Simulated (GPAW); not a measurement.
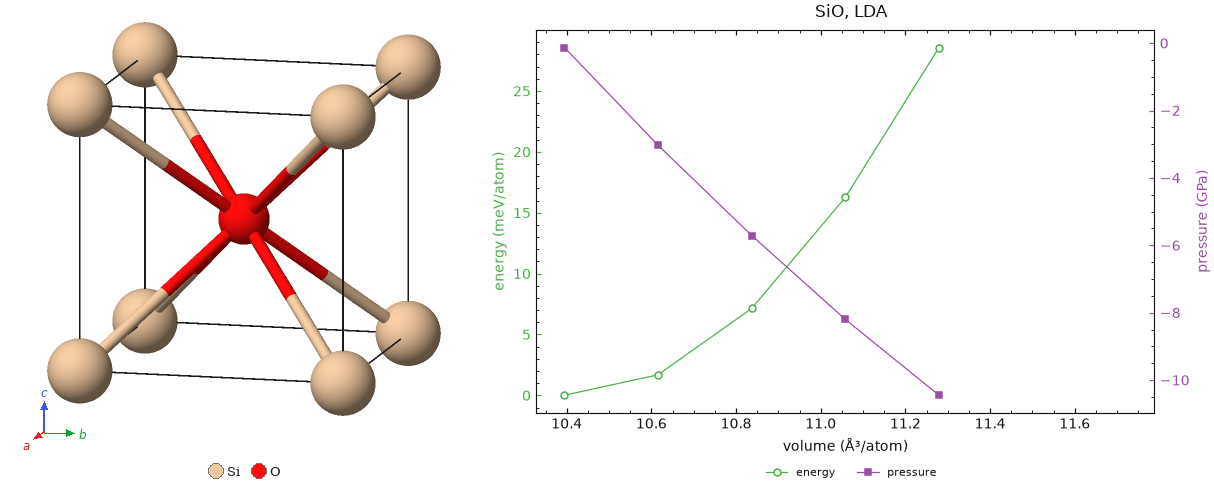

The figure shows the energy and pressure against volume for SiO, space group Pm-3m (No. 221) (cell built by us, not taken from a database). The conventional cell is drawn beside the plot.

Cell as given: a = 2.807 Å, b = 2.807 Å, c = 2.807 Å, α = 90.00°, β = 90.00°, γ = 90.00°; 2 atoms.

How it was computed, with GPAW 26.7.0: PAW DFT in plane waves, on a grid or in atomic orbitals, no spin polarisation; energies at scaled volumes of the given cell, shape and fractions fixed, counted from the fit's minimum, third-order Birch-Murnaghan fit. Level: LDA.

- k mesh: 9×9×9
- occupations: Fermi–Dirac
- smearing width: 0.05 eV
- potentials: JTH PAW 2.0
- wave cutoff: 800 eV
- program settings: basis pw

The points at volume 11.50 Å³/atom and 11.72 Å³/atom are left out of the plot. What values does the calculation give there?

```json
{"volume (Å³/atom)": "11.50", "energy (meV/atom)": "43.88", "pressure (GPa)": "-12.46"}
{"volume (Å³/atom)": "11.72", "energy (meV/atom)": "61.81", "pressure (GPa)": "-14.27"}
```

Limits of the calculation: the fit and the printed pressures don't fully agree, or the minimum lies near the end of the range; outside data set cut short.

The LDA equation of state behind this (2 atoms in its input) took 68 s of wall time on one thread of Arm Neoverse V1. The host was shared with other jobs.
